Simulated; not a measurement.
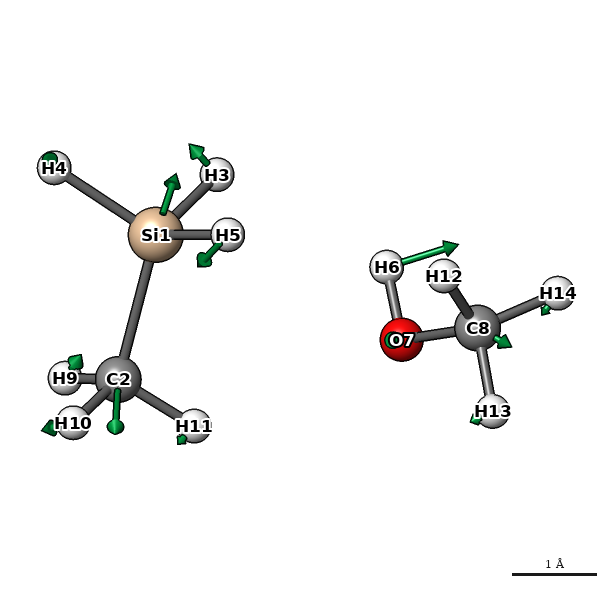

Arrows show the forces on the atoms, 20 Å of arrow for 1 eV/Å; forces under a tenth of the largest aren't drawn. Level of theory: PBE0-D4/def2-SVP.

Along which bond is the force strongest?

O7–C8, now 1.410 Å: the forces push its atoms apart, so a first step downhill lengthens it.

List the force components in the frame of the picture (x right, y up, z towards the viewer), in eV/Å.

```csv
atom,Fx,Fy,Fz
Si1,0.01,0.02,−0.01
C2,0.00,−0.03,0.04
H3,−0.01,0.01,0.01
H4,0.00,0.00,0.01
H5,−0.01,−0.01,−0.02
H6,0.03,0.01,0.01
O7,0.00,0.00,−0.05
C8,0.01,−0.01,0.00
H9,0.01,0.01,0.01
H10,−0.01,0.00,−0.01
H11,0.00,0.00,0.00
H12,0.00,0.00,0.00
H13,−0.01,0.00,0.00
H14,0.00,−0.01,0.00
```

Cost: the run behind this (14 atoms in its input) took 2.3 min of wall time on 8 threads of Arm Neoverse V2. The host was shared with other jobs. The program was a development build.
